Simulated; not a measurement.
# Molecular dynamics, with input and output: AlSiNH₃OF (part 1 of 5)

AlSiNH₃OF, computed with UKS B3LYP-D4/def2-SVP.

It belongs to a series of runs on one base structure; here: dynamics from the highest image of the converged band. Figures and captions count atoms from 1; the log counts them from 0 in places.

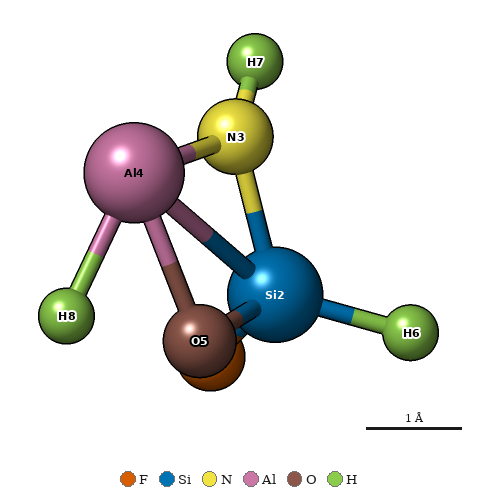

The input geometry (ball-and-stick view, seen at a tilt; atoms are numbered from 1 in the order of the input). Sticks mark near contacts.

### Summary

```json
{"quantity": "outcome", "value": "finished"}
{"quantity": "mean temperature over the second half", "value": "1963 K"}
{"quantity": "trajectory", "value": "200 steps, 100 fs"}
{"quantity": "ensemble", "value": "nve"}
{"quantity": "temperature in the input", "value": "300.0 K"}
{"quantity": "time step", "value": "0.5 fs"}
{"quantity": "potential energy (last step)", "value": "−20772.0514 eV"}
{"quantity": "mean-field energy (last step)", "value": "−20771.7428 eV"}
{"quantity": "largest force (length of the vector) (last step)", "value": "4.298 eV/Å"}
{"quantity": "hardware", "value": "2 threads of Arm Neoverse V1, 24 GiB of memory available, shared host"}
{"quantity": "wall time", "value": "13 min (CPU time 25 min)"}
{"quantity": "peak memory", "value": "0.29 GiB"}
```

### Remarks

So short a trajectory is not equilibrated.

### Input file
```yaml
crystal:
  periodic: [false, false, false]
  atoms:
    - { symbol: F, position_ang: [-1.39957, 1.069722, 1.044944] }
    - { symbol: Si, position_ang: [-0.228984, 0.77793, -0.041143] }
    - { symbol: "N", position_ang: [1.070901, -0.175015, 0.593789] }
    - { symbol: Al, position_ang: [0.586365, -1.63683, -0.377209] }
    - { symbol: O, position_ang: [-0.68582, -0.42408, -1.14406] }
    - { symbol: H, position_ang: [0.055444, 2.091903, -0.662383] }
    - { symbol: H, position_ang: [1.70905, 0.054817, 1.346947] }
    - { symbol: H, position_ang: [-1.015386, -1.815649, -0.816685] }
magnetization:
  spin_polarized: true
basis:
  gaussian: { orbitals: def2-SVP }
hamiltonian:
  xc: b3lyp
  dispersion: d4
md:
  timestep: 0.5
  n_steps: 200
  ensemble: nve
  temperature: 300.0
  initial_velocities: maxwell_boltzmann
  seed: 3712
```

Launched with:
```bash
dft run input.yaml --threads 2 --pin off --max-ram 3072MiB --backend cpu --events-out ev --progress --plain --runs-dir out
```

### Log
```
Engine: dft, aarch64-unknown-linux-gnu
Functional definition: B3LYP
  parameter a0 = 0.2
  parameter ax = 0.72
  parameter ac = 0.81
  exchange = (1 - a0 - ax)*slater_x + ax*b88_x + a0*exact_x
  correlation = (1 - ac)*vwn_rpa_c + ac*lyp_c
935 factors; integrals over basis functions are off by at most 3.7e-4 eV
mean field evaluation 1: about -20756.6540 eV, gradient 5.9e1 eV
mean field evaluation 2: about -20696.4313 eV, gradient 1.2e2 eV
mean field evaluation 4: about -20769.5876 eV, gradient 1.7e1 eV
mean field evaluation 8: about -20770.8895 eV, gradient 5.6e-2 eV
mean field evaluation 16: about -20770.8987 eV, gradient 5.9e-5 eV
mean field -20770.89867702 eV, -763.3164473597 hartree, gradient 7.3e-6 eV, S^2 0.000000; 1 other end points of the search recorded, 0 dependent functions left out
the calculation of the forces begins
reference -20770.89891928 eV, -763.3164562626 hartree; 27, 27 occupied and 66, 66 virtual orbitals, 935 factors
md step     0: t =     0.00 fs  T =   300.0 K  F+E_penalty+E_count = -20771.21213854 eV  E_kin = 0.232668 eV  conserved = -20770.97947054 eV  (57 SCF iters)
these checks for a lower state are left out or cut short: starts, cluster_reference, orbital_swaps, neighbouring_geometries, increment
935 factors; integrals over basis functions are off by at most 3.7e-4 eV
mean field evaluation 32: about -20770.8940 eV, gradient 4.3e-5 eV
mean field -20770.89397699 eV, -763.3162746368 hartree, gradient 1.4e-5 eV, S^2 0.000000; 0 other end points of the search recorded, 0 dependent functions left out
the calculation of the forces begins
reference -20770.89421878 eV, -763.3162835225 hartree; 27, 27 occupied and 66, 66 virtual orbitals, 935 factors
md step     1: t =     0.50 fs  T =   294.0 K  F+E_penalty+E_count = -20771.20752341 eV  E_kin = 0.228044 eV  conserved = -20770.97947926 eV  (47 SCF iters, 3 dispersion substeps)
[... from here on the SCF iterations and repeated set-up lines of each step are left out, up to the last step ...]
md step     2: t =     1.00 fs  T =   276.8 K  F+E_penalty+E_count = -20771.19407845 eV  E_kin = 0.214699 eV  conserved = -20770.97937906 eV  (47 SCF iters, 3 dispersion substeps)
md step     3: t =     1.50 fs  T =   250.7 K  F+E_penalty+E_count = -20771.17361442 eV  E_kin = 0.194442 eV  conserved = -20770.97917237 eV  (47 SCF iters, 3 dispersion substeps)
md step     4: t =     2.00 fs  T =   220.0 K  F+E_penalty+E_count = -20771.14955749 eV  E_kin = 0.170660 eV  conserved = -20770.97889740 eV  (47 SCF iters, 3 dispersion substeps)
md step     5: t =     2.50 fs  T =   190.4 K  F+E_penalty+E_count = -20771.12632416 eV  E_kin = 0.147699 eV  conserved = -20770.97862510 eV  (45 SCF iters, 3 dispersion substeps)
md step     6: t =     3.00 fs  T =   167.3 K  F+E_penalty+E_count = -20771.10821672 eV  E_kin = 0.129779 eV  conserved = -20770.97843782 eV  (45 SCF iters, 3 dispersion substeps)
md step     7: t =     3.50 fs  T =   154.4 K  F+E_penalty+E_count = -20771.09816802 eV  E_kin = 0.119772 eV  conserved = -20770.97839591 eV  (44 SCF iters, 3 dispersion substeps)
md step     8: t =     4.00 fs  T =   152.6 K  F+E_penalty+E_count = -20771.09683066 eV  E_kin = 0.118321 eV  conserved = -20770.97850976 eV  (44 SCF iters, 3 dispersion substeps)
md step     9: t =     4.50 fs  T =   159.5 K  F+E_penalty+E_count = -20771.10242052 eV  E_kin = 0.123685 eV  conserved = -20770.97873515 eV  (43 SCF iters, 3 dispersion substeps)
md step    10: t =     5.00 fs  T =   170.7 K  F+E_penalty+E_count = -20771.11138601 eV  E_kin = 0.132392 eV  conserved = -20770.97899394 eV  (40 SCF iters, 3 dispersion substeps)
md step    11: t =     5.50 fs  T =   181.0 K  F+E_penalty+E_count = -20771.11959314 eV  E_kin = 0.140385 eV  conserved = -20770.97920848 eV  (44 SCF iters, 3 dispersion substeps)
md step    12: t =     6.00 fs  T =   185.9 K  F+E_penalty+E_count = -20771.12352299 eV  E_kin = 0.144194 eV  conserved = -20770.97932879 eV  (44 SCF iters, 3 dispersion substeps)
md step    13: t =     6.50 fs  T =   182.7 K  F+E_penalty+E_count = -20771.12106928 eV  E_kin = 0.141727 eV  conserved = -20770.97934210 eV  (45 SCF iters, 3 dispersion substeps)
md step    14: t =     7.00 fs  T =   170.9 K  F+E_penalty+E_count = -20771.11177943 eV  E_kin = 0.132514 eV  conserved = -20770.97926530 eV  (42 SCF iters, 3 dispersion substeps)
md step    15: t =     7.50 fs  T =   151.5 K  F+E_penalty+E_count = -20771.09663107 eV  E_kin = 0.117499 eV  conserved = -20770.97913171 eV  (42 SCF iters, 3 dispersion substeps)
md step    16: t =     8.00 fs  T =   127.1 K  F+E_penalty+E_count = -20771.07755148 eV  E_kin = 0.098578 eV  conserved = -20770.97897387 eV  (39 SCF iters, 3 dispersion substeps)
md step    17: t =     8.50 fs  T =   100.7 K  F+E_penalty+E_count = -20771.05690268 eV  E_kin = 0.078084 eV  conserved = -20770.97881893 eV  (41 SCF iters, 3 dispersion substeps)
md step    18: t =     9.00 fs  T =    75.3 K  F+E_penalty+E_count = -20771.03705565 eV  E_kin = 0.058371 eV  conserved = -20770.97868430 eV  (42 SCF iters, 3 dispersion substeps)
md step    19: t =     9.50 fs  T =    53.5 K  F+E_penalty+E_count = -20771.02010895 eV  E_kin = 0.041530 eV  conserved = -20770.97857848 eV  (45 SCF iters, 3 dispersion substeps)
md step    20: t =    10.00 fs  T =    37.7 K  F+E_penalty+E_count = -20771.00773442 eV  E_kin = 0.029229 eV  conserved = -20770.97850507 eV  (41 SCF iters, 3 dispersion substeps)
md step    21: t =    10.50 fs  T =    29.2 K  F+E_penalty+E_count = -20771.00110088 eV  E_kin = 0.022635 eV  conserved = -20770.97846618 eV  (43 SCF iters, 3 dispersion substeps)
md step    22: t =    11.00 fs  T =    28.8 K  F+E_penalty+E_count = -20771.00082992 eV  E_kin = 0.022366 eV  conserved = -20770.97846358 eV  (42 SCF iters, 3 dispersion substeps)
md step    23: t =    11.50 fs  T =    36.7 K  F+E_penalty+E_count = -20771.00695931 eV  E_kin = 0.028459 eV  conserved = -20770.97850002 eV  (43 SCF iters, 3 dispersion substeps)
md step    24: t =    12.00 fs  T =    52.0 K  F+E_penalty+E_count = -20771.01890712 eV  E_kin = 0.040331 eV  conserved = -20770.97857650 eV  (42 SCF iters, 3 dispersion substeps)
md step    25: t =    12.50 fs  T =    73.2 K  F+E_penalty+E_count = -20771.03545938 eV  E_kin = 0.056768 eV  conserved = -20770.97869130 eV  (54 SCF iters, 3 dispersion substeps)
md step    26: t =    13.00 fs  T =    98.0 K  F+E_penalty+E_count = -20771.05480772 eV  E_kin = 0.075970 eV  conserved = -20770.97883782 eV  (45 SCF iters, 3 dispersion substeps)
md step    27: t =    13.50 fs  T =   123.4 K  F+E_penalty+E_count = -20771.07467137 eV  E_kin = 0.095669 eV  conserved = -20770.97900229 eV  (44 SCF iters, 3 dispersion substeps)
md step    28: t =    14.00 fs  T =   146.2 K  F+E_penalty+E_count = -20771.09253197 eV  E_kin = 0.113370 eV  conserved = -20770.97916191 eV  (42 SCF iters, 3 dispersion substeps)
md step    29: t =    14.50 fs  T =   163.4 K  F+E_penalty+E_count = -20771.10599539 eV  E_kin = 0.126709 eV  conserved = -20770.97928617 eV  (43 SCF iters, 3 dispersion substeps)
md step    30: t =    15.00 fs  T =   172.7 K  F+E_penalty+E_count = -20771.11326282 eV  E_kin = 0.133918 eV  conserved = -20770.97934433 eV  (42 SCF iters, 3 dispersion substeps)
md step    31: t =    15.50 fs  T =   173.2 K  F+E_penalty+E_count = -20771.11362546 eV  E_kin = 0.134318 eV  conserved = -20770.97930782 eV  (42 SCF iters, 3 dispersion substeps)
md step    32: t =    16.00 fs  T =   165.9 K  F+E_penalty+E_count = -20771.10786640 eV  E_kin = 0.128699 eV  conserved = -20770.97916743 eV  (42 SCF iters, 3 dispersion substeps)
md step    33: t =    16.50 fs  T =   154.0 K  F+E_penalty+E_count = -20771.09836696 eV  E_kin = 0.119424 eV  conserved = -20770.97894332 eV  (42 SCF iters)
md step    34: t =    17.00 fs  T =   141.9 K  F+E_penalty+E_count = -20771.08875817 eV  E_kin = 0.110069 eV  conserved = -20770.97868891 eV  (43 SCF iters)
md step    35: t =    17.50 fs  T =   134.9 K  F+E_penalty+E_count = -20771.08307816 eV  E_kin = 0.104599 eV  conserved = -20770.97847877 eV  (43 SCF iters)
md step    36: t =    18.00 fs  T =   137.0 K  F+E_penalty+E_count = -20771.08462779 eV  E_kin = 0.106246 eV  conserved = -20770.97838181 eV  (42 SCF iters)
md step    37: t =    18.50 fs  T =   150.2 K  F+E_penalty+E_count = -20771.09493051 eV  E_kin = 0.116500 eV  conserved = -20770.97843061 eV  (44 SCF iters)
md step    38: t =    19.00 fs  T =   173.6 K  F+E_penalty+E_count = -20771.11324407 eV  E_kin = 0.134638 eV  conserved = -20770.97860563 eV  (43 SCF iters)
md step    39: t =    19.50 fs  T =   203.7 K  F+E_penalty+E_count = -20771.13685423 eV  E_kin = 0.158010 eV  conserved = -20770.97884442 eV  (43 SCF iters)
md step    40: t =    20.00 fs  T =   235.9 K  F+E_penalty+E_count = -20771.16201554 eV  E_kin = 0.182946 eV  conserved = -20770.97906986 eV  (48 SCF iters)
md step    41: t =    20.50 fs  T =   265.5 K  F+E_penalty+E_count = -20771.18512436 eV  E_kin = 0.205903 eV  conserved = -20770.97922094 eV  (46 SCF iters)
md step    42: t =    21.00 fs  T =   289.3 K  F+E_penalty+E_count = -20771.20367332 eV  E_kin = 0.224405 eV  conserved = -20770.97926846 eV  (47 SCF iters)
md step    43: t =    21.50 fs  T =   306.3 K  F+E_penalty+E_count = -20771.21673297 eV  E_kin = 0.237518 eV  conserved = -20770.97921515 eV  (39 SCF iters)
md step    44: t =    22.00 fs  T =   317.0 K  F+E_penalty+E_count = -20771.22495063 eV  E_kin = 0.245867 eV  conserved = -20770.97908405 eV  (49 SCF iters)
md step    45: t =    22.50 fs  T =   324.1 K  F+E_penalty+E_count = -20771.23022830 eV  E_kin = 0.251322 eV  conserved = -20770.97890607 eV  (38 SCF iters, 3 dispersion substeps)
md step    46: t =    23.00 fs  T =   330.8 K  F+E_penalty+E_count = -20771.23527383 eV  E_kin = 0.256567 eV  conserved = -20770.97870732 eV  (38 SCF iters, 3 dispersion substeps)
md step    47: t =    23.50 fs  T =   341.3 K  F+E_penalty+E_count = -20771.24318080 eV  E_kin = 0.264671 eV  conserved = -20770.97850938 eV  (48 SCF iters, 3 dispersion substeps)
md step    48: t =    24.00 fs  T =   359.4 K  F+E_penalty+E_count = -20771.25709023 eV  E_kin = 0.278762 eV  conserved = -20770.97832821 eV  (48 SCF iters, 3 dispersion substeps)
md step    49: t =    24.50 fs  T =   389.1 K  F+E_penalty+E_count = -20771.27994082 eV  E_kin = 0.301766 eV  conserved = -20770.97817460 eV  (51 SCF iters, 3 dispersion substeps)
md step    50: t =    25.00 fs  T =   433.5 K  F+E_penalty+E_count = -20771.31428107 eV  E_kin = 0.336222 eV  conserved = -20770.97805880 eV  (47 SCF iters, 3 dispersion substeps)
md step    51: t =    25.50 fs  T =   495.3 K  F+E_penalty+E_count = -20771.36210480 eV  E_kin = 0.384114 eV  conserved = -20770.97799057 eV  (38 SCF iters, 3 dispersion substeps)
md step    52: t =    26.00 fs  T =   576.0 K  F+E_penalty+E_count = -20771.42469895 eV  E_kin = 0.446720 eV  conserved = -20770.97797895 eV  (33 SCF iters, 3 dispersion substeps)
md step    53: t =    26.50 fs  T =   676.3 K  F+E_penalty+E_count = -20771.50250779 eV  E_kin = 0.524476 eV  conserved = -20770.97803136 eV  (33 SCF iters, 3 dispersion substeps)
md step    54: t =    27.00 fs  T =   795.4 K  F+E_penalty+E_count = -20771.59503009 eV  E_kin = 0.616878 eV  conserved = -20770.97815194 eV  (34 SCF iters, 3 dispersion substeps)
md step    55: t =    27.50 fs  T =   931.5 K  F+E_penalty+E_count = -20771.70077390 eV  E_kin = 0.722434 eV  conserved = -20770.97833951 eV  (33 SCF iters, 3 dispersion substeps)
md step    56: t =    28.00 fs  T =  1081.4 K  F+E_penalty+E_count = -20771.81729404 eV  E_kin = 0.838707 eV  conserved = -20770.97858687 eV  (33 SCF iters, 3 dispersion substeps)
md step    57: t =    28.50 fs  T =  1241.0 K  F+E_penalty+E_count = -20771.94132742 eV  E_kin = 0.962448 eV  conserved = -20770.97887921 eV  (32 SCF iters, 3 dispersion substeps)
md step    58: t =    29.00 fs  T =  1405.2 K  F+E_penalty+E_count = -20772.06904330 eV  E_kin = 1.089852 eV  conserved = -20770.97919143 eV  (33 SCF iters, 3 dispersion substeps)
md step    59: t =    29.50 fs  T =  1569.1 K  F+E_penalty+E_count = -20772.19642829 eV  E_kin = 1.216937 eV  conserved = -20770.97949168 eV  (33 SCF iters, 3 dispersion substeps)
md step    60: t =    30.00 fs  T =  1727.8 K  F+E_penalty+E_count = -20772.31978682 eV  E_kin = 1.340047 eV  conserved = -20770.97973983 eV  (31 SCF iters, 3 dispersion substeps)
md step    61: t =    30.50 fs  T =  1877.9 K  F+E_penalty+E_count = -20772.43631548 eV  E_kin = 1.456415 eV  conserved = -20770.97990053 eV  (32 SCF iters, 3 dispersion substeps)
md step    62: t =    31.00 fs  T =  2017.4 K  F+E_penalty+E_count = -20772.54458837 eV  E_kin = 1.564631 eV  conserved = -20770.97995708 eV  (31 SCF iters, 3 dispersion substeps)
md step    63: t =    31.50 fs  T =  2146.6 K  F+E_penalty+E_count = -20772.64474947 eV  E_kin = 1.664826 eV  conserved = -20770.97992333 eV  (31 SCF iters, 3 dispersion substeps)
md step    64: t =    32.00 fs  T =  2267.3 K  F+E_penalty+E_count = -20772.73823738 eV  E_kin = 1.758389 eV  conserved = -20770.97984864 eV  (31 SCF iters, 3 dispersion substeps)
md step    65: t =    32.50 fs  T =  2381.8 K  F+E_penalty+E_count = -20772.82700836 eV  E_kin = 1.847208 eV  conserved = -20770.97980010 eV  (31 SCF iters, 3 dispersion substeps)
md step    66: t =    33.00 fs  T =  2492.0 K  F+E_penalty+E_count = -20772.91250119 eV  E_kin = 1.932665 eV  conserved = -20770.97983667 eV  (30 SCF iters, 3 dispersion substeps)
md step    67: t =    33.50 fs  T =  2597.8 K  F+E_penalty+E_count = -20772.99474658 eV  E_kin = 2.014767 eV  conserved = -20770.97998004 eV  (30 SCF iters, 3 dispersion substeps)
md step    68: t =    34.00 fs  T =  2697.2 K  F+E_penalty+E_count = -20773.07203353 eV  E_kin = 2.091827 eV  conserved = -20770.98020614 eV  (29 SCF iters, 3 dispersion substeps)
md step    69: t =    34.50 fs  T =  2786.2 K  F+E_penalty+E_count = -20773.14128634 eV  E_kin = 2.160832 eV  conserved = -20770.98045461 eV  (30 SCF iters, 3 dispersion substeps)
md step    70: t =    35.00 fs  T =  2860.3 K  F+E_penalty+E_count = -20773.19897758 eV  E_kin = 2.218319 eV  conserved = -20770.98065814 eV  (31 SCF iters, 3 dispersion substeps)
md step    71: t =    35.50 fs  T =  2915.8 K  F+E_penalty+E_count = -20773.24215686 eV  E_kin = 2.261387 eV  conserved = -20770.98076985 eV  (30 SCF iters, 3 dispersion substeps)
md step    72: t =    36.00 fs  T =  2950.7 K  F+E_penalty+E_count = -20773.26919770 eV  E_kin = 2.288425 eV  conserved = -20770.98077254 eV  (30 SCF iters, 3 dispersion substeps)
md step    73: t =    36.50 fs  T =  2964.8 K  F+E_penalty+E_count = -20773.28008651 eV  E_kin = 2.299410 eV  conserved = -20770.98067674 eV  (29 SCF iters, 3 dispersion substeps)
md step    74: t =    37.00 fs  T =  2960.2 K  F+E_penalty+E_count = -20773.27628793 eV  E_kin = 2.295780 eV  conserved = -20770.98050825 eV  (30 SCF iters, 3 dispersion substeps)
md step    75: t =    37.50 fs  T =  2939.9 K  F+E_penalty+E_count = -20773.26036804 eV  E_kin = 2.280070 eV  conserved = -20770.98029769 eV  (30 SCF iters, 3 dispersion substeps)
md step    76: t =    38.00 fs  T =  2908.2 K  F+E_penalty+E_count = -20773.23554859 eV  E_kin = 2.255476 eV  conserved = -20770.98007256 eV  (29 SCF iters, 3 dispersion substeps)
md step    77: t =    38.50 fs  T =  2869.5 K  F+E_penalty+E_count = -20773.20529976 eV  E_kin = 2.225443 eV  conserved = -20770.97985637 eV  (30 SCF iters, 3 dispersion substeps)
md step    78: t =    39.00 fs  T =  2828.0 K  F+E_penalty+E_count = -20773.17298928 eV  E_kin = 2.193321 eV  conserved = -20770.97966848 eV  (29 SCF iters, 3 dispersion substeps)
md step    79: t =    39.50 fs  T =  2787.7 K  F+E_penalty+E_count = -20773.14158186 eV  E_kin = 2.162061 eV  conserved = -20770.97952112 eV  (30 SCF iters, 3 dispersion substeps)
md step    80: t =    40.00 fs  T =  2751.6 K  F+E_penalty+E_count = -20773.11341766 eV  E_kin = 2.133996 eV  conserved = -20770.97942193 eV  (31 SCF iters, 3 dispersion substeps)
md step    81: t =    40.50 fs  T =  2721.5 K  F+E_penalty+E_count = -20773.09007005 eV  E_kin = 2.110696 eV  conserved = -20770.97937410 eV  (32 SCF iters, 3 dispersion substeps)
md step    82: t =    41.00 fs  T =  2698.6 K  F+E_penalty+E_count = -20773.07228515 eV  E_kin = 2.092909 eV  conserved = -20770.97937619 eV  (30 SCF iters, 3 dispersion substeps)
md step    83: t =    41.50 fs  T =  2682.7 K  F+E_penalty+E_count = -20773.05999695 eV  E_kin = 2.080572 eV  conserved = -20770.97942525 eV  (29 SCF iters, 3 dispersion substeps)
md step    84: t =    42.00 fs  T =  2672.7 K  F+E_penalty+E_count = -20773.05238709 eV  E_kin = 2.072872 eV  conserved = -20770.97951477 eV  (33 SCF iters, 3 dispersion substeps)
md step    85: t =    42.50 fs  T =  2666.9 K  F+E_penalty+E_count = -20773.04799721 eV  E_kin = 2.068361 eV  conserved = -20770.97963580 eV  (33 SCF iters, 3 dispersion substeps)
md step    86: t =    43.00 fs  T =  2662.7 K  F+E_penalty+E_count = -20773.04488543 eV  E_kin = 2.065110 eV  conserved = -20770.97977582 eV  (33 SCF iters, 3 dispersion substeps)
md step    87: t =    43.50 fs  T =  2657.3 K  F+E_penalty+E_count = -20773.04083909 eV  E_kin = 2.060924 eV  conserved = -20770.97991540 eV  (33 SCF iters, 3 dispersion substeps)
md step    88: t =    44.00 fs  T =  2648.0 K  F+E_penalty+E_count = -20773.03368419 eV  E_kin = 2.053654 eV  conserved = -20770.98003054 eV  (32 SCF iters, 3 dispersion substeps)
md step    89: t =    44.50 fs  T =  2632.4 K  F+E_penalty+E_count = -20773.02168528 eV  E_kin = 2.041594 eV  conserved = -20770.98009083 eV  (33 SCF iters, 3 dispersion substeps)
md step    90: t =    45.00 fs  T =  2609.7 K  F+E_penalty+E_count = -20773.00402052 eV  E_kin = 2.023952 eV  conserved = -20770.98006802 eV  (31 SCF iters, 3 dispersion substeps)
md step    91: t =    45.50 fs  T =  2580.4 K  F+E_penalty+E_count = -20772.98120973 eV  E_kin = 2.001258 eV  conserved = -20770.97995198 eV  (30 SCF iters, 3 dispersion substeps)
md step    92: t =    46.00 fs  T =  2547.2 K  F+E_penalty+E_count = -20772.95524340 eV  E_kin = 1.975480 eV  conserved = -20770.97976389 eV  (30 SCF iters, 3 dispersion substeps)
md step    93: t =    46.50 fs  T =  2513.8 K  F+E_penalty+E_count = -20772.92917433 eV  E_kin = 1.949611 eV  conserved = -20770.97956287 eV  (30 SCF iters, 3 dispersion substeps)
md step    94: t =    47.00 fs  T =  2484.3 K  F+E_penalty+E_count = -20772.90612428 eV  E_kin = 1.926694 eV  conserved = -20770.97943066 eV  (31 SCF iters, 3 dispersion substeps)
md step    95: t =    47.50 fs  T =  2460.9 K  F+E_penalty+E_count = -20772.88800327 eV  E_kin = 1.908567 eV  conserved = -20770.97943626 eV  (31 SCF iters, 3 dispersion substeps)
md step    96: t =    48.00 fs  T =  2443.2 K  F+E_penalty+E_count = -20772.87447214 eV  E_kin = 1.894867 eV  conserved = -20770.97960551 eV  (33 SCF iters, 3 dispersion substeps)
md step    97: t =    48.50 fs  T =  2427.5 K  F+E_penalty+E_count = -20772.86259649 eV  E_kin = 1.882693 eV  conserved = -20770.97990367 eV  (33 SCF iters, 3 dispersion substeps)
md step    98: t =    49.00 fs  T =  2407.5 K  F+E_penalty+E_count = -20772.84738635 eV  E_kin = 1.867138 eV  conserved = -20770.98024864 eV  (30 SCF iters, 3 dispersion substeps)
md step    99: t =    49.50 fs  T =  2375.7 K  F+E_penalty+E_count = -20772.82303452 eV  E_kin = 1.842489 eV  conserved = -20770.98054529 eV  (30 SCF iters, 3 dispersion substeps)
md step   100: t =    50.00 fs  T =  2325.6 K  F+E_penalty+E_count = -20772.78436865 eV  E_kin = 1.803653 eV  conserved = -20770.98071595 eV  (29 SCF iters, 3 dispersion substeps)
```
